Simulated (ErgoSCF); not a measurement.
**C2H6O2 (ethylene glycol): HF/6-31G(d) (spherical functions)**

What is the energy change on altering one bond length of C2H6O2 (ethylene glycol) at HF/6-31G* (spherical functions)? 

The calculation is run with ErgoSCF 3.8.

17 further runs of the same task are left out: 5 that didn't finish, 12 set aside as unsound or not needed.

## Step 1: Starting point

C2H6O2 has 10 atoms, charge 0, and is taken as a singlet. SMILES: `OCCO`. The coordinates come from a PBE0-D4/def2-TZVP relaxation. This is a higher conformer, about 11 kJ/mol above the lowest found by a separate search.

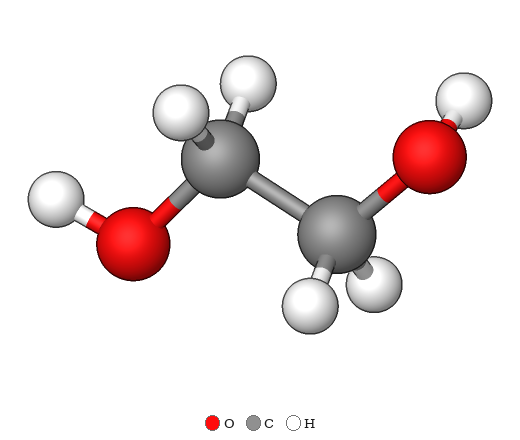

The structure, seen from a chosen angle (oxygen red, carbon grey, hydrogen white).

## Step 2: The energy at HF/6-31G(d) (spherical functions)

Contents of molecule.xyz:

```xyz
10

O     -1.732000     0.054800    -0.233100
C     -0.380800     0.456800    -0.281400
C      0.425300    -0.548600     0.513500
O      1.797400    -0.224600     0.528400
H     -2.268700     0.718300    -0.670600
H     -0.233000     1.454800     0.151200
H     -0.009800     0.482600    -1.318200
H      0.244000    -1.555600     0.116200
H      0.091100    -0.540900     1.552900
H      2.149700    -0.348800    -0.356200
```

Contents of run.inp:

```
set_nthreads(1)
molecule "molecule.xyz"
tmpdir = "."
scf.max_number_of_iterations = 120
scf.output_mulliken_pop = 1
scf.use_diagonalization = 1
basis = "6-31G*"
run "HF"
```

The basis set 6-31G* is read from a file made from the Basis Set Exchange's data (not shown).

The run is started by

```
$ ergo < run.inp
```

The log of the run:

```text
[...]
INSC SCF_general constructor, number of basis functions: 68
[...]
INSC Energy   1 =       -100.05310596012
[...]
INDE E_LUMO =          0.21556256501
[...]
INSC Energy  17 =       -228.91872597195  ( diff     -0.000000000000455 )
[...]
RESC CONVERGED after  17 iterations.
RESC FINAL ENERGY:       -228.91872597195
[...]
INSC SCF: dipole_moment_x [atomic units] =      -0.17071258
INSC SCF: dipole_moment_y [atomic units] =       0.39364728
INSC SCF: dipole_moment_z [atomic units] =      -0.87312876
[...]
```

It took 16 s on 1 thread of Arm Neoverse V2, shared host; peak memory 0.26 GiB.

## Step 3: The distorted shape, same level

Contents of ergo.in:

```
# single point, C2H6O2
set_nthreads(1)
molecule_inline Angstrom
O  -1.843291 0.047061 0.077916
C  -0.492091 0.449061 0.029616
C  0.314009 -0.556339 0.824516
O  1.686109 -0.232339 0.839416
H  -2.379991 0.710561 -0.359584
H  -0.344291 1.447061 0.462216
H  -0.009800 0.482600 -1.318200
H  0.132709 -1.563339 0.427216
H  -0.020191 -0.548639 1.863916
H  2.038409 -0.356539 -0.045184
EOF
tmpdir = "."
scf.use_diagonalization = 1
basis = "6-31G*"
scf.output_mulliken_pop = 1
charge = 0
scf.max_number_of_iterations = 120
run "HF"
```

The basis set 6-31G* is read from a file made from the Basis Set Exchange's data (not shown).

The run is started by

```
$ ergo ergo.in
```

The log of the run:

```text
[...]
INSC SCF_general constructor, number of basis functions: 68
[...]
INSC Energy   1 =        -99.84682201824
[...]
INDE E_LUMO =          0.19506742199
[...]
INSC Energy  17 =       -228.87792920386  ( diff     -0.000000000003865 )
[...]
RESC CONVERGED after  17 iterations.
RESC FINAL ENERGY:       -228.87792920386
[...]
INSC SCF: dipole_moment_x [atomic units] =      -0.27114603
INSC SCF: dipole_moment_y [atomic units] =       0.36973559
INSC SCF: dipole_moment_z [atomic units] =      -0.64450767
[...]
```

It took 16 s on 1 thread of Arm Neoverse V2, shared host; peak memory 0.26 GiB.

## Step 4: What came out

Level: HF/6-31G* (spherical functions).

| quantity | value |
| --- | --- |
| first shape: total energy | -228.91873 Eh |
| first shape: dipole moment | 2.47 D |
| distorted shape: total energy | -228.87793 Eh |
| distorted shape: dipole moment | 2.01 D |
| energy change with the C2–H7 bond stretched from 1.101 to 1.432 Å | 1.110 eV |

**Reading.** With the C2–H7 bond stretched from 1.101 to 1.432 Å the energy rises by 1.11 eV (26 kcal/mol). The first shape isn't relaxed at this level, so the change isn't measured from a minimum. Mulliken charges (first shape) run from -0.78 on O1 to +0.46 on H5. Mulliken charges (distorted shape) run from -0.78 on O4 to +0.46 on H5; they depend strongly on the basis.
